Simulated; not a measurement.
## Molecular dynamics of GaNH6O (part 1 of 4)

System: GaNH6O.
Method: RHF/def2-SVP.

It belongs to a series of runs on one base structure; here: dynamics from the highest image of the converged band. Figures and captions count atoms from 1; the log counts them from 0 in places.

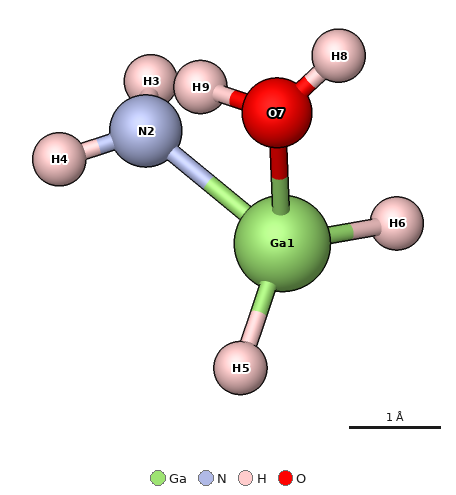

The input geometry (ball-and-stick view, seen at a tilt; atoms are numbered from 1 in the order of the input). Sticks mark near contacts. Bond lengths as drawn: Ga–H 1.57 to 1.58 Å, Ga–N 2.00 Å, Ga–O 2.01 Å, H–N 1.01 Å and H–O 0.95 to 1.17 Å.

The input:
```yaml
crystal:
  periodic: [false, false, false]
  atoms:
    - { symbol: Ga, position_ang: [-0.025388, 0.163284, 0.085187] }
    - { symbol: "N", position_ang: [-0.033297, 0.120003, 2.081643] }
    - { symbol: H, position_ang: [-0.77111, -0.37385, 2.554424] }
    - { symbol: H, position_ang: [0.82434, -0.050011, 2.578964] }
    - { symbol: H, position_ang: [1.402449, 0.032016, -0.551713] }
    - { symbol: H, position_ang: [-1.364887, -0.390507, -0.532155] }
    - { symbol: O, position_ang: [-0.316195, 2.037694, 0.74183] }
    - { symbol: H, position_ang: [-1.070618, 2.585755, 0.585034] }
    - { symbol: H, position_ang: [-0.274693, 1.375817, 1.709387] }
basis:
  gaussian: { orbitals: def2-SVP }
hamiltonian:
  xc: hf
md:
  timestep: 0.5
  n_steps: 200
  ensemble: nve
  temperature: 300.0
  initial_velocities: maxwell_boltzmann
  seed: 7920
```

Launched with:
```bash
dft run input.yaml --threads 1 --pin off --max-ram 2048MiB --backend cpu --events-out ev --progress --plain --runs-dir out
```

The program's output:
```
Engine: dft, aarch64-unknown-linux-gnu
Functional definition: HF
  exchange = exact_x
  correlation = 0
966 factors; integrals over basis functions are off by at most 4.1e-4 eV
mean field evaluation 1: about -55935.4269 eV, gradient 3.9e1 eV
mean field evaluation 2: about -55935.4646 eV, gradient 3.9e1 eV
mean field evaluation 4: about -55938.5209 eV, gradient 2.6e0 eV
mean field evaluation 8: about -55938.5472 eV, gradient 1.2e-4 eV
mean field -55938.54721277 eV, -2055.7036935601 hartree, gradient 1.1e-5 eV, S^2 0.000000; 0 other end points of the search recorded, 0 dependent functions left out
the calculation of the forces begins
reference -55938.54721277 eV, -2055.7036935601 hartree; 26, 26 occupied and 64, 64 virtual orbitals, 966 factors
md step     0: t =     0.00 fs  T =   300.0 K  F+E_penalty+E_count = -55938.54721277 eV  E_kin = 0.271446 eV  conserved = -55938.27576677 eV  (32 SCF iters)
these checks for a lower state are left out or cut short: starts, cluster_reference, orbital_swaps, neighbouring_geometries, increment
966 factors; integrals over basis functions are off by at most 4.1e-4 eV
mean field evaluation 16: about -55938.5414 eV, gradient 1.4e-3 eV
mean field -55938.54142518 eV, -2055.7034808703 hartree, gradient 1.1e-5 eV, S^2 0.000000; 0 other end points of the search recorded, 0 dependent functions left out
the calculation of the forces begins
reference -55938.54142518 eV, -2055.7034808703 hartree; 26, 26 occupied and 64, 64 virtual orbitals, 966 factors
md step     1: t =     0.50 fs  T =   293.7 K  F+E_penalty+E_count = -55938.54142518 eV  E_kin = 0.265747 eV  conserved = -55938.27567774 eV  (33 SCF iters)
[... from here on the SCF iterations and repeated set-up lines of each step are left out, up to the last step ...]
md step     2: t =     1.00 fs  T =   277.7 K  F+E_penalty+E_count = -55938.52664934 eV  E_kin = 0.251277 eV  conserved = -55938.27537266 eV  (33 SCF iters)
md step     3: t =     1.50 fs  T =   257.3 K  F+E_penalty+E_count = -55938.50782573 eV  E_kin = 0.232818 eV  conserved = -55938.27500780 eV  (34 SCF iters)
md step     4: t =     2.00 fs  T =   238.8 K  F+E_penalty+E_count = -55938.49081888 eV  E_kin = 0.216086 eV  conserved = -55938.27473243 eV  (33 SCF iters)
md step     5: t =     2.50 fs  T =   227.0 K  F+E_penalty+E_count = -55938.48004319 eV  E_kin = 0.205406 eV  conserved = -55938.27463728 eV  (33 SCF iters)
md step     6: t =     3.00 fs  T =   223.5 K  F+E_penalty+E_count = -55938.47699457 eV  E_kin = 0.202258 eV  conserved = -55938.27473625 eV  (33 SCF iters)
md step     7: t =     3.50 fs  T =   226.6 K  F+E_penalty+E_count = -55938.48003024 eV  E_kin = 0.205065 eV  conserved = -55938.27496491 eV  (33 SCF iters)
md step     8: t =     4.00 fs  T =   232.4 K  F+E_penalty+E_count = -55938.48542971 eV  E_kin = 0.210238 eV  conserved = -55938.27519217 eV  (33 SCF iters)
md step     9: t =     4.50 fs  T =   236.8 K  F+E_penalty+E_count = -55938.48948527 eV  E_kin = 0.214217 eV  conserved = -55938.27526783 eV  (33 SCF iters)
md step    10: t =     5.00 fs  T =   238.4 K  F+E_penalty+E_count = -55938.49084464 eV  E_kin = 0.215736 eV  conserved = -55938.27510827 eV  (33 SCF iters)
md step    11: t =     5.50 fs  T =   239.8 K  F+E_penalty+E_count = -55938.49174713 eV  E_kin = 0.216956 eV  conserved = -55938.27479129 eV  (33 SCF iters)
md step    12: t =     6.00 fs  T =   245.6 K  F+E_penalty+E_count = -55938.49682161 eV  E_kin = 0.222268 eV  conserved = -55938.27455359 eV  (33 SCF iters)
md step    13: t =     6.50 fs  T =   259.7 K  F+E_penalty+E_count = -55938.50958763 eV  E_kin = 0.234953 eV  conserved = -55938.27463473 eV  (32 SCF iters)
md step    14: t =     7.00 fs  T =   280.6 K  F+E_penalty+E_count = -55938.52898390 eV  E_kin = 0.253904 eV  conserved = -55938.27508028 eV  (32 SCF iters)
md step    15: t =     7.50 fs  T =   301.8 K  F+E_penalty+E_count = -55938.54875906 eV  E_kin = 0.273058 eV  conserved = -55938.27570135 eV  (31 SCF iters)
md step    16: t =     8.00 fs  T =   314.0 K  F+E_penalty+E_count = -55938.56031874 eV  E_kin = 0.284105 eV  conserved = -55938.27621342 eV  (32 SCF iters)
md step    17: t =     8.50 fs  T =   310.2 K  F+E_penalty+E_count = -55938.55706066 eV  E_kin = 0.280681 eV  conserved = -55938.27637918 eV  (31 SCF iters)
md step    18: t =     9.00 fs  T =   289.5 K  F+E_penalty+E_count = -55938.53800522 eV  E_kin = 0.261942 eV  conserved = -55938.27606306 eV  (31 SCF iters)
md step    19: t =     9.50 fs  T =   259.0 K  F+E_penalty+E_count = -55938.50966449 eV  E_kin = 0.234376 eV  conserved = -55938.27528886 eV  (34 SCF iters)
md step    20: t =    10.00 fs  T =   233.0 K  F+E_penalty+E_count = -55938.48515779 eV  E_kin = 0.210790 eV  conserved = -55938.27436788 eV  (32 SCF iters)
md step    21: t =    10.50 fs  T =   226.7 K  F+E_penalty+E_count = -55938.47902119 eV  E_kin = 0.205136 eV  conserved = -55938.27388560 eV  (32 SCF iters)
md step    22: t =    11.00 fs  T =   247.7 K  F+E_penalty+E_count = -55938.49844541 eV  E_kin = 0.224144 eV  conserved = -55938.27430179 eV  (33 SCF iters)
md step    23: t =    11.50 fs  T =   288.9 K  F+E_penalty+E_count = -55938.53687083 eV  E_kin = 0.261421 eV  conserved = -55938.27545003 eV  (33 SCF iters)
md step    24: t =    12.00 fs  T =   331.7 K  F+E_penalty+E_count = -55938.57672716 eV  E_kin = 0.300129 eV  conserved = -55938.27659770 eV  (32 SCF iters)
md step    25: t =    12.50 fs  T =   357.2 K  F+E_penalty+E_count = -55938.60027331 eV  E_kin = 0.323209 eV  conserved = -55938.27706451 eV  (32 SCF iters)
md step    26: t =    13.00 fs  T =   357.1 K  F+E_penalty+E_count = -55938.59981244 eV  E_kin = 0.323108 eV  conserved = -55938.27670426 eV  (32 SCF iters)
md step    27: t =    13.50 fs  T =   336.3 K  F+E_penalty+E_count = -55938.58018597 eV  E_kin = 0.304310 eV  conserved = -55938.27587625 eV  (32 SCF iters)
md step    28: t =    14.00 fs  T =   307.9 K  F+E_penalty+E_count = -55938.55366320 eV  E_kin = 0.278576 eV  conserved = -55938.27508700 eV  (33 SCF iters)
md step    29: t =    14.50 fs  T =   284.9 K  F+E_penalty+E_count = -55938.53239131 eV  E_kin = 0.257755 eV  conserved = -55938.27463669 eV  (33 SCF iters)
md step    30: t =    15.00 fs  T =   275.3 K  F+E_penalty+E_count = -55938.52366279 eV  E_kin = 0.249136 eV  conserved = -55938.27452649 eV  (32 SCF iters)
md step    31: t =    15.50 fs  T =   281.7 K  F+E_penalty+E_count = -55938.52954161 eV  E_kin = 0.254912 eV  conserved = -55938.27462960 eV  (32 SCF iters)
md step    32: t =    16.00 fs  T =   302.5 K  F+E_penalty+E_count = -55938.54855451 eV  E_kin = 0.273666 eV  conserved = -55938.27488879 eV  (32 SCF iters)
md step    33: t =    16.50 fs  T =   333.0 K  F+E_penalty+E_count = -55938.57662051 eV  E_kin = 0.301275 eV  conserved = -55938.27534589 eV  (32 SCF iters)
md step    34: t =    17.00 fs  T =   365.5 K  F+E_penalty+E_count = -55938.60671081 eV  E_kin = 0.330696 eV  conserved = -55938.27601500 eV  (32 SCF iters)
md step    35: t =    17.50 fs  T =   389.4 K  F+E_penalty+E_count = -55938.62904404 eV  E_kin = 0.352333 eV  conserved = -55938.27671118 eV  (32 SCF iters)
md step    36: t =    18.00 fs  T =   394.8 K  F+E_penalty+E_count = -55938.63424439 eV  E_kin = 0.357263 eV  conserved = -55938.27698094 eV  (33 SCF iters)
md step    37: t =    18.50 fs  T =   380.0 K  F+E_penalty+E_count = -55938.62014848 eV  E_kin = 0.343801 eV  conserved = -55938.27634715 eV  (33 SCF iters)
md step    38: t =    19.00 fs  T =   357.2 K  F+E_penalty+E_count = -55938.59815024 eV  E_kin = 0.323205 eV  conserved = -55938.27494557 eV  (33 SCF iters)
md step    39: t =    19.50 fs  T =   349.4 K  F+E_penalty+E_count = -55938.59005116 eV  E_kin = 0.316178 eV  conserved = -55938.27387339 eV  (33 SCF iters)
md step    40: t =    20.00 fs  T =   373.0 K  F+E_penalty+E_count = -55938.61172870 eV  E_kin = 0.337508 eV  conserved = -55938.27422084 eV  (34 SCF iters)
md step    41: t =    20.50 fs  T =   422.4 K  F+E_penalty+E_count = -55938.65788762 eV  E_kin = 0.382228 eV  conserved = -55938.27565967 eV  (32 SCF iters)
md step    42: t =    21.00 fs  T =   475.1 K  F+E_penalty+E_count = -55938.70674679 eV  E_kin = 0.429904 eV  conserved = -55938.27684256 eV  (32 SCF iters)
md step    43: t =    21.50 fs  T =   510.8 K  F+E_penalty+E_count = -55938.73920266 eV  E_kin = 0.462171 eV  conserved = -55938.27703126 eV  (32 SCF iters)
md step    44: t =    22.00 fs  T =   523.6 K  F+E_penalty+E_count = -55938.75032581 eV  E_kin = 0.473781 eV  conserved = -55938.27654467 eV  (33 SCF iters)
md step    45: t =    22.50 fs  T =   519.4 K  F+E_penalty+E_count = -55938.74590714 eV  E_kin = 0.469947 eV  conserved = -55938.27596016 eV  (32 SCF iters)
md step    46: t =    23.00 fs  T =   507.1 K  F+E_penalty+E_count = -55938.73433782 eV  E_kin = 0.458832 eV  conserved = -55938.27550586 eV  (33 SCF iters)
md step    47: t =    23.50 fs  T =   494.7 K  F+E_penalty+E_count = -55938.72276695 eV  E_kin = 0.447628 eV  conserved = -55938.27513889 eV  (32 SCF iters)
md step    48: t =    24.00 fs  T =   488.8 K  F+E_penalty+E_count = -55938.71715437 eV  E_kin = 0.442314 eV  conserved = -55938.27484068 eV  (32 SCF iters)
md step    49: t =    24.50 fs  T =   494.6 K  F+E_penalty+E_count = -55938.72225566 eV  E_kin = 0.447537 eV  conserved = -55938.27471880 eV  (32 SCF iters)
md step    50: t =    25.00 fs  T =   514.0 K  F+E_penalty+E_count = -55938.73996079 eV  E_kin = 0.465043 eV  conserved = -55938.27491743 eV  (33 SCF iters)
md step    51: t =    25.50 fs  T =   543.4 K  F+E_penalty+E_count = -55938.76719160 eV  E_kin = 0.491705 eV  conserved = -55938.27548698 eV  (33 SCF iters)
md step    52: t =    26.00 fs  T =   573.6 K  F+E_penalty+E_count = -55938.79533151 eV  E_kin = 0.519050 eV  conserved = -55938.27628158 eV  (32 SCF iters)
md step    53: t =    26.50 fs  T =   592.2 K  F+E_penalty+E_count = -55938.81273845 eV  E_kin = 0.535823 eV  conserved = -55938.27691518 eV  (32 SCF iters)
md step    54: t =    27.00 fs  T =   590.1 K  F+E_penalty+E_count = -55938.81079053 eV  E_kin = 0.533907 eV  conserved = -55938.27688376 eV  (32 SCF iters)
md step    55: t =    27.50 fs  T =   569.4 K  F+E_penalty+E_count = -55938.79120598 eV  E_kin = 0.515224 eV  conserved = -55938.27598230 eV  (32 SCF iters)
md step    56: t =    28.00 fs  T =   545.6 K  F+E_penalty+E_count = -55938.76838319 eV  E_kin = 0.493638 eV  conserved = -55938.27474561 eV  (32 SCF iters)
md step    57: t =    28.50 fs  T =   538.1 K  F+E_penalty+E_count = -55938.76104751 eV  E_kin = 0.486896 eV  conserved = -55938.27415163 eV  (32 SCF iters)
md step    58: t =    29.00 fs  T =   556.5 K  F+E_penalty+E_count = -55938.77812918 eV  E_kin = 0.503537 eV  conserved = -55938.27459221 eV  (33 SCF iters)
md step    59: t =    29.50 fs  T =   594.0 K  F+E_penalty+E_count = -55938.81300153 eV  E_kin = 0.537444 eV  conserved = -55938.27555770 eV  (32 SCF iters)
md step    60: t =    30.00 fs  T =   634.4 K  F+E_penalty+E_count = -55938.85046545 eV  E_kin = 0.574042 eV  conserved = -55938.27642300 eV  (33 SCF iters)
md step    61: t =    30.50 fs  T =   662.4 K  F+E_penalty+E_count = -55938.87625604 eV  E_kin = 0.599339 eV  conserved = -55938.27691734 eV  (32 SCF iters)
md step    62: t =    31.00 fs  T =   668.7 K  F+E_penalty+E_count = -55938.88197759 eV  E_kin = 0.605045 eV  conserved = -55938.27693282 eV  (35 SCF iters)
md step    63: t =    31.50 fs  T =   652.8 K  F+E_penalty+E_count = -55938.86711366 eV  E_kin = 0.590669 eV  conserved = -55938.27644501 eV  (32 SCF iters)
md step    64: t =    32.00 fs  T =   622.9 K  F+E_penalty+E_count = -55938.83923168 eV  E_kin = 0.563606 eV  conserved = -55938.27562617 eV  (32 SCF iters)
md step    65: t =    32.50 fs  T =   592.8 K  F+E_penalty+E_count = -55938.81116459 eV  E_kin = 0.536347 eV  conserved = -55938.27481731 eV  (32 SCF iters)
md step    66: t =    33.00 fs  T =   576.1 K  F+E_penalty+E_count = -55938.79564237 eV  E_kin = 0.521270 eV  conserved = -55938.27437261 eV  (32 SCF iters)
md step    67: t =    33.50 fs  T =   580.4 K  F+E_penalty+E_count = -55938.79970671 eV  E_kin = 0.525183 eV  conserved = -55938.27452355 eV  (32 SCF iters)
md step    68: t =    34.00 fs  T =   603.2 K  F+E_penalty+E_count = -55938.82109122 eV  E_kin = 0.545792 eV  conserved = -55938.27529890 eV  (32 SCF iters)
md step    69: t =    34.50 fs  T =   631.6 K  F+E_penalty+E_count = -55938.84795980 eV  E_kin = 0.571504 eV  conserved = -55938.27645532 eV  (33 SCF iters)
md step    70: t =    35.00 fs  T =   647.2 K  F+E_penalty+E_count = -55938.86304118 eV  E_kin = 0.585601 eV  conserved = -55938.27744003 eV  (32 SCF iters)
md step    71: t =    35.50 fs  T =   635.3 K  F+E_penalty+E_count = -55938.85239678 eV  E_kin = 0.574852 eV  conserved = -55938.27754447 eV  (33 SCF iters)
md step    72: t =    36.00 fs  T =   596.2 K  F+E_penalty+E_count = -55938.81591241 eV  E_kin = 0.539479 eV  conserved = -55938.27643333 eV  (32 SCF iters)
md step    73: t =    36.50 fs  T =   549.0 K  F+E_penalty+E_count = -55938.77147431 eV  E_kin = 0.496741 eV  conserved = -55938.27473284 eV  (32 SCF iters)
md step    74: t =    37.00 fs  T =   520.9 K  F+E_penalty+E_count = -55938.74503364 eV  E_kin = 0.471297 eV  conserved = -55938.27373666 eV  (32 SCF iters)
md step    75: t =    37.50 fs  T =   527.7 K  F+E_penalty+E_count = -55938.75162727 eV  E_kin = 0.477473 eV  conserved = -55938.27415384 eV  (32 SCF iters)
md step    76: t =    38.00 fs  T =   563.0 K  F+E_penalty+E_count = -55938.78490380 eV  E_kin = 0.509400 eV  conserved = -55938.27550383 eV  (32 SCF iters)
md step    77: t =    38.50 fs  T =   604.5 K  F+E_penalty+E_count = -55938.82381584 eV  E_kin = 0.547003 eV  conserved = -55938.27681289 eV  (32 SCF iters)
md step    78: t =    39.00 fs  T =   629.8 K  F+E_penalty+E_count = -55938.84728644 eV  E_kin = 0.569884 eV  conserved = -55938.27740269 eV  (32 SCF iters)
md step    79: t =    39.50 fs  T =   627.7 K  F+E_penalty+E_count = -55938.84508313 eV  E_kin = 0.567965 eV  conserved = -55938.27711844 eV  (32 SCF iters)
md step    80: t =    40.00 fs  T =   601.7 K  F+E_penalty+E_count = -55938.82069487 eV  E_kin = 0.544469 eV  conserved = -55938.27622623 eV  (32 SCF iters)
md step    81: t =    40.50 fs  T =   566.2 K  F+E_penalty+E_count = -55938.78748005 eV  E_kin = 0.512300 eV  conserved = -55938.27518023 eV  (32 SCF iters)
md step    82: t =    41.00 fs  T =   538.4 K  F+E_penalty+E_count = -55938.76160457 eV  E_kin = 0.487199 eV  conserved = -55938.27440592 eV  (33 SCF iters)
md step    83: t =    41.50 fs  T =   531.6 K  F+E_penalty+E_count = -55938.75518593 eV  E_kin = 0.480994 eV  conserved = -55938.27419203 eV  (32 SCF iters)
md step    84: t =    42.00 fs  T =   549.2 K  F+E_penalty+E_count = -55938.77154803 eV  E_kin = 0.496890 eV  conserved = -55938.27465791 eV  (33 SCF iters)
md step    85: t =    42.50 fs  T =   583.1 K  F+E_penalty+E_count = -55938.80334349 eV  E_kin = 0.527630 eV  conserved = -55938.27571309 eV  (33 SCF iters)
md step    86: t =    43.00 fs  T =   615.9 K  F+E_penalty+E_count = -55938.83424047 eV  E_kin = 0.557253 eV  conserved = -55938.27698771 eV  (33 SCF iters)
md step    87: t =    43.50 fs  T =   626.9 K  F+E_penalty+E_count = -55938.84507061 eV  E_kin = 0.567246 eV  conserved = -55938.27782463 eV  (32 SCF iters)
md step    88: t =    44.00 fs  T =   604.0 K  F+E_penalty+E_count = -55938.82409384 eV  E_kin = 0.546553 eV  conserved = -55938.27754100 eV  (31 SCF iters)
md step    89: t =    44.50 fs  T =   553.6 K  F+E_penalty+E_count = -55938.77691224 eV  E_kin = 0.500868 eV  conserved = -55938.27604433 eV  (32 SCF iters)
md step    90: t =    45.00 fs  T =   500.4 K  F+E_penalty+E_count = -55938.72699383 eV  E_kin = 0.452730 eV  conserved = -55938.27426409 eV  (33 SCF iters)
md step    91: t =    45.50 fs  T =   472.9 K  F+E_penalty+E_count = -55938.70143935 eV  E_kin = 0.427910 eV  conserved = -55938.27352953 eV  (33 SCF iters)
md step    92: t =    46.00 fs  T =   483.1 K  F+E_penalty+E_count = -55938.71146827 eV  E_kin = 0.437160 eV  conserved = -55938.27430825 eV  (32 SCF iters)
md step    93: t =    46.50 fs  T =   518.9 K  F+E_penalty+E_count = -55938.74534605 eV  E_kin = 0.469472 eV  conserved = -55938.27587386 eV  (32 SCF iters)
md step    94: t =    47.00 fs  T =   554.5 K  F+E_penalty+E_count = -55938.77881554 eV  E_kin = 0.501699 eV  conserved = -55938.27711696 eV  (33 SCF iters)
md step    95: t =    47.50 fs  T =   568.6 K  F+E_penalty+E_count = -55938.79184518 eV  E_kin = 0.514458 eV  conserved = -55938.27738705 eV  (33 SCF iters)
md step    96: t =    48.00 fs  T =   555.1 K  F+E_penalty+E_count = -55938.77903599 eV  E_kin = 0.502303 eV  conserved = -55938.27673267 eV  (32 SCF iters)
md step    97: t =    48.50 fs  T =   523.7 K  F+E_penalty+E_count = -55938.74951788 eV  E_kin = 0.473886 eV  conserved = -55938.27563232 eV  (32 SCF iters)
md step    98: t =    49.00 fs  T =   492.1 K  F+E_penalty+E_count = -55938.71990065 eV  E_kin = 0.445282 eV  conserved = -55938.27461889 eV  (32 SCF iters)
md step    99: t =    49.50 fs  T =   477.2 K  F+E_penalty+E_count = -55938.70588603 eV  E_kin = 0.431808 eV  conserved = -55938.27407798 eV  (32 SCF iters)
md step   100: t =    50.00 fs  T =   488.2 K  F+E_penalty+E_count = -55938.71593333 eV  E_kin = 0.441723 eV  conserved = -55938.27421064 eV  (32 SCF iters)
md step   101: t =    50.50 fs  T =   522.6 K  F+E_penalty+E_count = -55938.74792396 eV  E_kin = 0.472896 eV  conserved = -55938.27502823 eV  (32 SCF iters)
md step   102: t =    51.00 fs  T =   566.7 K  F+E_penalty+E_count = -55938.78910577 eV  E_kin = 0.512807 eV  conserved = -55938.27629912 eV  (33 SCF iters)
md step   103: t =    51.50 fs  T =   599.7 K  F+E_penalty+E_count = -55938.82008721 eV  E_kin = 0.542600 eV  conserved = -55938.27748675 eV  (32 SCF iters)
md step   104: t =    52.00 fs  T =   603.0 K  F+E_penalty+E_count = -55938.82346182 eV  E_kin = 0.545603 eV  conserved = -55938.27785855 eV  (32 SCF iters)
md step   105: t =    52.50 fs  T =   572.4 K  F+E_penalty+E_count = -55938.79484619 eV  E_kin = 0.517890 eV  conserved = -55938.27695612 eV  (34 SCF iters)
md step   106: t =    53.00 fs  T =   523.7 K  F+E_penalty+E_count = -55938.74904666 eV  E_kin = 0.473835 eV  conserved = -55938.27521215 eV  (32 SCF iters)
```

Cost: the run behind this (9 atoms in its input) needed 5.3 min of wall time on one thread of Arm Neoverse V1, with a peak memory of 0.17 GiB. The host was shared, and the program was a development build.
